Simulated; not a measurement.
Geometry relaxation, with input and output: TaH₃Cl₃O₂F (part 2 of 2)

Continued. System: TaH₃Cl₃O₂F. Method: RKS PBE0-D4/def2-SVP. The input holds or restrains some coordinates. It belongs to a series of runs on one base structure; here: pulled along the bonds that form and break, towards end A.

Geometry of the input (Å):
```
Ta 0.0000  0.0000  0.0000
O  2.3700  0.0000  0.0000
H  2.7071  -0.5308  0.7903
O  0.0000  0.0000  2.0200
H  -0.2547  -0.9174  2.3571
Cl 0.0000  0.0000  -2.4700
Cl -1.2350  2.1390  0.0000
Cl -1.2350  -2.1390  0.0000
F  0.7032  -1.8418  -1.0422
H  1.8595  -1.1967  -0.6772
```

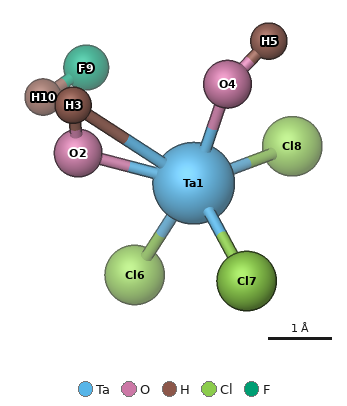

**Figure 1.** The geometry at step 9 of the log (ball-and-stick view, seen at a tilt; atoms are numbered from 1 in the order of the input).

## Trajectory as extended XYZ (Å, eV, eV/Å), 17 frames, from step=1 to step=17
```
10
Properties=species:S:1:pos:R:3:forces:R:3 step=1 energy=-45946.47986
Ta    0.0000    0.0000    0.0000   -0.3097  -1.3107  -0.5018
O     2.3700    0.0000    0.0000   -3.2756  -3.6420   0.0201
H     2.7071   -0.5308    0.7903   -0.5361   1.2749  -1.0917
O     0.0000    0.0000    2.0200   -0.2415  -2.0590  -2.3521
H    -0.2547   -0.9174    2.3571    0.3966   1.6839  -0.2881
Cl    0.0000    0.0000   -2.4700   -0.5364   1.8639   1.0049
Cl   -1.2350    2.1390    0.0000    1.2877  -2.2430  -0.0404
Cl   -1.2350   -2.1390    0.0000   -2.1192   2.1344   1.9242
F     0.7032   -1.8418   -1.0422    5.9526   1.5676   1.5044
H     1.8595   -1.1967   -0.6772   -0.6185   0.7300  -0.1795
10
Properties=species:S:1:pos:R:3:forces:R:3 step=2 energy=-45947.38068
Ta    0.0220    0.1214    0.0618    0.9303  -2.1339  -1.5507
O     2.2968    0.0750    0.0641   -3.0426  -2.2042   0.5537
H     2.7015   -0.5163    0.7802   -0.8713   1.4586  -1.0436
O     0.0005   -0.0109    2.0075   -0.2724  -1.4801  -1.6044
H    -0.2530   -0.9080    2.3551    0.2383   1.1344  -0.0844
Cl   -0.0046    0.0197   -2.4530   -0.3516   1.2623   1.7216
Cl   -1.2241    2.1209    0.0000    0.9454  -1.3070   0.1687
Cl   -1.2437   -2.1072    0.0160   -0.6824   2.6048   1.2961
F     0.8511   -1.9564   -1.0965    5.5992   2.3632   1.9357
H     1.7684   -1.3249   -0.7571   -2.4928  -1.6980  -1.3927
10
Properties=species:S:1:pos:R:3:forces:R:3 step=3 energy=-45948.40780
Ta    0.0510    0.2230    0.1080    1.8038  -2.9505  -2.0892
O     2.2184    0.1569    0.1344   -2.7143  -1.5849   0.7822
H     2.6854   -0.4945    0.7668   -1.2103   1.7341  -1.0953
O    -0.0031   -0.0237    1.9934   -0.2636  -0.8938  -0.8675
H    -0.2518   -0.8998    2.3562    0.0503   0.5583   0.0953
Cl   -0.0078    0.0308   -2.4228   -0.1816   0.9264   2.0028
Cl   -1.2146    2.1136    0.0049    0.3949  -0.1544   0.2455
Cl   -1.2412   -2.0675    0.0289    0.0710   2.7013   0.9798
F     0.9821   -2.0466   -1.1396    2.2993   0.3185   0.7187
H     1.6967   -1.4790   -0.8522   -0.2495  -0.6549  -0.7723
10
Properties=species:S:1:pos:R:3:forces:R:3 step=4 energy=-45949.34447
Ta    0.0723    0.2606    0.1178    1.2502  -2.8970  -1.8127
O     2.1110    0.2038    0.1869   -1.8058  -1.2144   0.3183
H     2.6431   -0.4451    0.7462   -1.1267   1.4857  -0.7549
O    -0.0114   -0.0400    1.9747   -0.1698  -0.4985  -0.2922
H    -0.2555   -0.8956    2.3632   -0.0909   0.2376   0.1863
Cl   -0.0105    0.0555   -2.3507    0.0091   0.5535   1.6722
Cl   -1.2036    2.1245    0.0166    0.1508   0.3430   0.2727
Cl   -1.2260   -1.9695    0.0587    0.4673   2.3913   0.6083
F     1.0921   -2.1941   -1.2031   -0.0485  -1.3490  -0.2311
H     1.7036   -1.5867   -0.9323    1.3643   0.9478   0.0331
10
Properties=species:S:1:pos:R:3:forces:R:3 step=5 energy=-45950.35794
Ta    0.0367    0.1998    0.0890    1.1906  -0.4551  -0.3952
O     2.0158    0.2003    0.1641   -0.9962  -1.0051   0.0489
H     2.5856   -0.3669    0.7450   -0.8427   0.9917  -0.4812
O    -0.0239   -0.0694    1.9519    0.0177  -0.3997   0.3908
H    -0.2783   -0.8944    2.3900   -0.0602   0.3170   0.1975
Cl   -0.0049    0.0892   -2.2566    0.0506   0.1218   0.1017
Cl   -1.1756    2.1356    0.0470    0.1303   0.1467   0.2540
Cl   -1.2045   -1.7924    0.1049   -0.2511   0.4532  -0.0074
F     1.2073   -2.3499   -1.2412    0.5220  -0.1642   0.2068
H     1.7568   -1.6385   -1.0161    0.2391  -0.0061  -0.3161
10
Properties=species:S:1:pos:R:3:forces:R:3 step=6 energy=-45950.64453
Ta    0.0041    0.1699    0.0852    1.4141  -0.2596  -0.0440
O     1.9758    0.1514    0.0894   -0.5556  -0.8658   0.7542
H     2.5440   -0.2779    0.7936   -1.1139   0.9030  -1.0000
O     0.0061   -0.0878    1.9662   -0.0784  -0.4969   0.1082
H    -0.3206   -0.8643    2.4494    0.0981   0.4320   0.0423
Cl   -0.0029    0.0999   -2.2551    0.0186   0.0676  -0.0394
Cl   -1.1412    2.1526    0.1098    0.1230   0.0357   0.1610
Cl   -1.2938   -1.7518    0.0857   -0.3150   0.1513  -0.0176
F     1.2857   -2.4194   -1.1647    1.1109   1.0225   0.1480
H     1.8579   -1.6592   -1.1815   -0.7018  -0.9897  -0.1128
10
Properties=species:S:1:pos:R:3:forces:R:3 step=7 energy=-45950.88709
Ta   -0.0402    0.1221    0.0673    1.7769   0.0967  -0.1677
O     1.9309    0.1366    0.0123   -1.1009  -0.3589   0.3151
H     2.4738   -0.2013    0.7541   -0.5131   0.3652  -0.3899
O     0.0450   -0.1615    1.9407   -0.1249  -0.4463   0.1406
H    -0.3573   -0.8587    2.4800    0.1561   0.2992   0.0162
Cl   -0.0671    0.0967   -2.2721   -0.0144   0.0113  -0.0652
Cl   -1.0270    2.1811    0.1964    0.0229  -0.0297   0.0718
Cl   -1.4643   -1.6984    0.0638   -0.2817  -0.0469  -0.0391
F     1.4377   -2.4160   -1.0348    0.2146   0.1866   0.0840
H     1.9836   -1.6874   -1.2298   -0.1355  -0.0772   0.0342
10
Properties=species:S:1:pos:R:3:forces:R:3 step=8 energy=-45950.98226
Ta   -0.0589    0.1064    0.0313    1.6558   0.2095   0.0028
O     1.9110    0.1859   -0.0577   -1.3304  -0.2823   0.0807
H     2.4247   -0.0771    0.7226   -0.1892   0.1410  -0.0989
O     0.1095   -0.2872    1.8839   -0.0659  -0.2137  -0.0638
H    -0.3098   -0.9453    2.4544    0.1301   0.1687  -0.0224
Cl   -0.1057    0.1075   -2.3062    0.0204  -0.0588  -0.0072
Cl   -0.9588    2.1925    0.2527   -0.0041  -0.0944   0.0664
Cl   -1.6309   -1.5990    0.0212   -0.1752  -0.0546  -0.0751
F     1.5180   -2.4483   -0.8630   -0.0002   0.1774   0.0550
H     2.0158   -1.7221   -1.1612   -0.0413   0.0074   0.0625
10
Properties=species:S:1:pos:R:3:forces:R:3 step=9 energy=-45951.01215
Ta   -0.0821    0.1127    0.0095    1.4358  -0.2986  -0.0333
O     1.8850    0.1864   -0.1225   -1.0644  -0.0942   0.4569
H     2.3673    0.0693    0.7194   -0.2923   0.0601  -0.4094
O     0.1828   -0.3828    1.8325   -0.1835  -0.0330  -0.2538
H    -0.2440   -1.0038    2.4358    0.1048   0.0746  -0.0597
Cl   -0.1248    0.0924   -2.3269    0.0264   0.0154   0.0700
Cl   -0.9364    2.2008    0.3246    0.0079  -0.0673   0.0336
Cl   -1.7827   -1.4992   -0.0347    0.1324   0.1643   0.0686
F     1.5275   -2.4573   -0.7766    0.1452   0.2957  -0.0749
H     2.1223   -1.8053   -1.0832   -0.3123  -0.1170   0.2021
10
Properties=species:S:1:pos:R:3:forces:R:3 step=10 energy=-45951.02335
Ta   -0.0641    0.1079   -0.0104    1.2975  -0.0935   0.1770
O     1.9026    0.2239   -0.1231   -1.1422  -0.1949   0.2790
H     2.3707    0.1343    0.7270   -0.1822  -0.0001  -0.3138
O     0.1963   -0.4070    1.8039   -0.0851  -0.0217  -0.2086
H    -0.2026   -1.0597    2.3915    0.0769   0.0633  -0.0397
Cl   -0.0868    0.0929   -2.3444    0.0329  -0.0444   0.0319
Cl   -0.9354    2.1815    0.3355    0.0088  -0.0485   0.0005
Cl   -1.7786   -1.4810   -0.0404    0.0610   0.0786  -0.0265
F     1.5127   -2.5007   -0.7031    0.2152   0.6969  -0.2234
H     2.0003   -1.7789   -1.0584   -0.2827  -0.4358   0.3236
10
Properties=species:S:1:pos:R:3:forces:R:3 step=11 energy=-45951.00893
Ta   -0.0929    0.1571   -0.0074    1.4351  -0.3634  -0.6902
O     1.8786    0.2630   -0.1589   -1.1390  -0.0069   0.0807
H     2.3387    0.1689    0.6874   -0.0126  -0.0069  -0.0170
O     0.2649   -0.4926    1.7193   -0.0625   0.0603   0.3446
H    -0.0780   -1.1822    2.2943   -0.0123  -0.0749   0.0343
Cl   -0.0282    0.0069   -2.3405   -0.0634   0.0963   0.0994
Cl   -0.9984    2.2026    0.3785    0.0497   0.0962   0.0313
Cl   -1.8792   -1.3327   -0.0580   -0.0771  -0.0457   0.0424
F     1.4756   -2.4734   -0.6174   -0.3028  -0.1513   0.1569
H     2.0340   -1.8042   -0.9193    0.1849   0.3963  -0.0824
10
Properties=species:S:1:pos:R:3:forces:R:3 step=12 energy=-45951.01150 accepted=F
Ta   -0.0796    0.1353   -0.0411    1.0431  -0.1363   0.0523
O     1.8886    0.2822   -0.1743   -1.2333  -0.1848   0.0194
H     2.3285    0.2238    0.6839    0.1018  -0.0175   0.0500
O     0.2139   -0.5134    1.7000    0.2258  -0.0195   0.3271
H    -0.1501   -1.2352    2.2223   -0.0003  -0.0103   0.0196
Cl   -0.1225   -0.0065   -2.3404   -0.0177  -0.0266  -0.3201
Cl   -0.8847    2.2121    0.3881   -0.0074   0.0733  -0.0330
Cl   -1.9325   -1.3137    0.0281    0.0355   0.0417  -0.1836
F     1.5364   -2.4723   -0.6187   -0.2939  -0.0552   0.1113
H     2.1171   -1.7992   -0.8700    0.1464   0.3351  -0.0430
10
Properties=species:S:1:pos:R:3:forces:R:3 step=13 energy=-45951.03097
Ta   -0.0829    0.1286   -0.0186    1.2640   0.0071  -0.1425
O     1.8857    0.2764   -0.1524   -1.1915  -0.2495   0.0897
H     2.3461    0.1617    0.6923   -0.0191   0.0233  -0.0642
O     0.2338   -0.4663    1.7477   -0.0653  -0.0514   0.0324
H    -0.1037   -1.1751    2.3050    0.0228  -0.0004   0.0201
Cl   -0.0672    0.0301   -2.3452    0.0184   0.0159  -0.0334
Cl   -0.9439    2.1966    0.3672    0.0270  -0.0222  -0.0169
Cl   -1.8740   -1.3689   -0.0613    0.0285  -0.0115   0.0469
F     1.5109   -2.4921   -0.6145   -0.0550   0.2980  -0.0139
H     2.0105   -1.7777   -0.9423   -0.0296  -0.0094   0.0820
10
Properties=species:S:1:pos:R:3:forces:R:3 step=14 energy=-45951.03248
Ta   -0.0745    0.1174   -0.0188    1.2243  -0.0637  -0.1713
O     1.8945    0.2374   -0.1593   -1.2133  -0.1782   0.0083
H     2.3659    0.2223    0.6845    0.0100  -0.0407   0.0384
O     0.2096   -0.4461    1.7637   -0.0195  -0.0399   0.0145
H    -0.1281   -1.1290    2.3520    0.0290   0.0045   0.0182
Cl   -0.0856    0.0983   -2.3488    0.0010  -0.0100  -0.0027
Cl   -0.9499    2.1782    0.3730    0.0303   0.0036  -0.0044
Cl   -1.8338   -1.4159   -0.0701    0.0344   0.0045  -0.0008
F     1.4621   -2.5150   -0.6987   -0.2474   0.0214   0.1300
H     2.0548   -1.8343   -0.8996    0.1513   0.2986  -0.0302
10
Properties=species:S:1:pos:R:3:forces:R:3 step=15 energy=-45951.00373 accepted=F
Ta   -0.0863    0.1266   -0.0162    1.3717  -0.0040  -0.0117
O     1.8827    0.2682   -0.1493   -1.1525  -0.2495   0.2354
H     2.3473    0.1289    0.6937   -0.1200   0.0463  -0.2277
O     0.2237   -0.4548    1.7594   -0.0878  -0.0085  -0.0746
H    -0.1157   -1.1602    2.3198    0.0254  -0.0084   0.0241
Cl   -0.0687    0.0451   -2.3455    0.0193  -0.0084  -0.0309
Cl   -0.9385    2.2006    0.3607    0.0116  -0.0388  -0.0151
Cl   -1.8606   -1.3898   -0.0646    0.0285   0.0033   0.0388
F     1.5366   -2.4872   -0.5743    0.5728   1.3142  -0.6874
H     1.9946   -1.7641   -1.0057   -0.6691  -1.0460   0.7491
10
Properties=species:S:1:pos:R:3:forces:R:3 step=16 energy=-45951.03461
Ta   -0.0847    0.1239   -0.0183    1.3624  -0.0736  -0.0876
O     1.8850    0.2488   -0.1568   -1.2144  -0.1845   0.0720
H     2.3552    0.1710    0.6861   -0.0353  -0.0096  -0.0362
O     0.2110   -0.4485    1.7612   -0.0467  -0.0107  -0.0258
H    -0.1212   -1.1432    2.3390    0.0296   0.0048   0.0099
Cl   -0.0788    0.0800   -2.3487   -0.0073  -0.0094  -0.0053
Cl   -0.9415    2.1934    0.3676    0.0064  -0.0075  -0.0072
Cl   -1.8425   -1.4100   -0.0658    0.0106   0.0060  -0.0015
F     1.4971   -2.4973   -0.6367   -0.0292   0.2829  -0.0198
H     2.0356   -1.8047   -0.9497   -0.0762   0.0017   0.1015
10
Properties=species:S:1:pos:R:3:forces:R:3 step=17 energy=-45951.03607
Ta   -0.0912    0.1228   -0.0236    1.3369  -0.1155   0.0023
O     1.8796    0.2401   -0.1485   -1.1816  -0.2042   0.0061
H     2.3381    0.1590    0.6996   -0.0178   0.0042  -0.0119
O     0.1866   -0.4381    1.7609   -0.0347  -0.0126  -0.0148
H    -0.0621   -1.1301    2.3832    0.0156   0.0540  -0.0707
Cl   -0.0739    0.0963   -2.3549    0.0000   0.0043   0.0271
Cl   -0.9468    2.1946    0.3551    0.0000  -0.0074  -0.0067
Cl   -1.8369   -1.4196   -0.0889   -0.0146  -0.0111  -0.0205
F     1.4801   -2.4980   -0.6687   -0.2359   0.0016   0.1175
H     2.0416   -1.8136   -0.9363    0.1322   0.2867  -0.0285
```

## Results in brief

| quantity | value |
| --- | --- |
| outcome | converged under the restraints of the input |
| total energy | −45951.0361 eV |
| mean-field energy | −45950.7683 eV |
| largest force (length of the vector) at the end, held atoms and coordinates included | 1.342 eV/Å |
| hardware | 4 threads of Arm Neoverse V1, 24 GiB of memory available, shared host |
| wall time | 76 s (CPU time 4.8 min) |
| peak memory | 0.48 GiB |
